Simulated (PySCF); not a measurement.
# C$_{6}$H$_{10}$GeN$_{2}$: single-point calculation

The run: single-point calculation of C$_{6}$H$_{10}$GeN$_{2}$. Method and program: B3LYP/def2-SVP single-point energy, IEF-PCM acetone (PySCF 2.14.0).

The geometry comes from this level: GFN2-xTB.

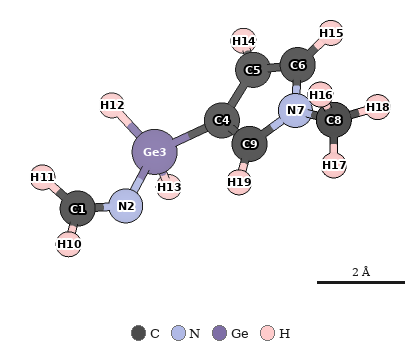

Fig. 1: The input geometry (ball-and-stick view, seen at a tilt; atoms are numbered from 1 in the order of the input). Sticks mark near contacts. Bond lengths as drawn: C–C 1.37 to 1.42 Å, C–Ge 1.93 Å, C–H 1.07 to 1.10 Å, C–N 1.25 to 1.44 Å, Ge–H 1.50 to 1.52 Å and Ge–N 1.83 Å.

The input:
```
{"job": {"xc": "B3LYP", "basis": "def2-SVP", "solvent": "acetone", "kind": "sp"}, "charge": 0, "multiplicity": 1}
C      3.652626     1.029927    -0.298012
N      2.654441     0.647379    -0.944542
Ge     1.864156    -1.004172    -1.031407
C      0.063740    -0.745664    -0.390432
C     -0.876735    -1.729351    -0.001431
C     -2.017975    -1.078104     0.370264
N     -1.823468     0.260416     0.223884
C     -2.778711     1.280495     0.550802
C     -0.565899     0.466762    -0.230808
H      3.965042     2.071678    -0.366167
H      4.268822     0.399154     0.352310
H      2.596918    -2.096970    -0.273303
H      1.933728    -1.336426    -2.496409
H     -0.717893    -2.790517    -0.003152
H     -2.953982    -1.465364     0.724703
H     -2.757692     1.509720     1.620816
H     -2.548410     2.189167    -0.004179
H     -3.783553     0.948932     0.287089
H     -0.184959     1.452188    -0.417295
```

The first line tells a small driver script what to run in PySCF; the rest is the geometry in Å.

Launch command:
```bash
OMP_NUM_THREADS=1 python <driver script> task.json out
```

The program's output:
```
coarse grid: 73456 points
cycle   1  E = -2420.5721808212  dE =  7.838e-01  |g| = 6.746e-01  |ddm| = 4.915e+00
cycle   2  E = -2420.4522552682  dE =  1.199e-01  |g| = 9.975e-01  |ddm| = 1.677e+00
cycle   3  E = -2420.6579939966  dE = -2.057e-01  |g| = 1.706e-01  |ddm| = 1.108e+00
cycle   4  E = -2420.6642266286  dE = -6.233e-03  |g| = 4.165e-02  |ddm| = 1.713e-01
cycle   5  E = -2420.6645511666  dE = -3.245e-04  |g| = 1.194e-02  |ddm| = 4.431e-02
cycle   6  E = -2420.6645802985  dE = -2.913e-05  |g| = 5.274e-03  |ddm| = 1.579e-02
cycle   7  E = -2420.6645869721  dE = -6.674e-06  |g| = 1.248e-03  |ddm| = 5.764e-03
final grid: 155992 points
cycle   8  E = -2420.6646162549  dE =  3.251e-07  |g| = 1.856e-03  |ddm| = 3.636e-03
cycle   9  E = -2420.6646148888  dE =  1.366e-06  |g| = 3.121e-03  |ddm| = 3.879e-03
cycle  10  E = -2420.6646169516  dE = -2.063e-06  |g| = 3.159e-04  |ddm| = 2.626e-03
cycle  11  E = -2420.6646169767  dE = -2.504e-08  |g| = 2.416e-05  |ddm| = 3.130e-04
cycle  12  E = -2420.6646169768  dE = -1.419e-10  |g| = 5.526e-06  |ddm| = 2.839e-05
```

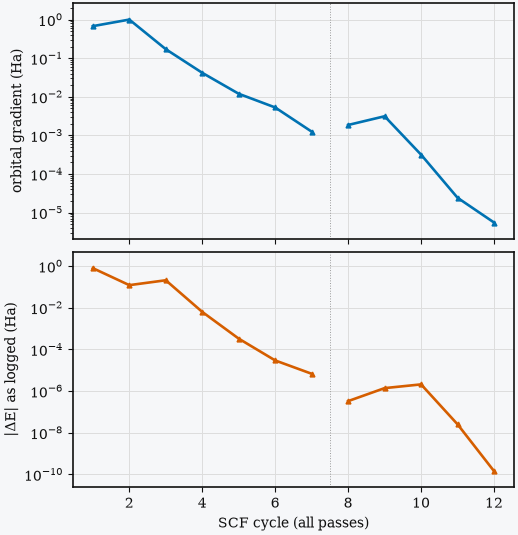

Fig. 2: Convergence of the self-consistent field: orbital gradient and size of the energy change against the SCF cycle. The dotted line marks the change from a coarse to the final integration grid. The first 7 cycles use a coarse grid, the final grid takes over at cycle 8, and the field converges after 12 cycles in all.

```
converged SCF energy = -2420.6646169768
```

Key numbers:

- outcome: converged
- total energy: −2420.664617 hartree
- HOMO: −5.95 eV
- LUMO: −0.50 eV
- dipole moment: 3.29 D
- hardware: 1 CPU thread, shared host
- wall time: 16 s
- peak memory: 1.1 GiB

Hardware: one thread of Intel Xeon at 2.6 GHz. The machine was shared with other jobs.
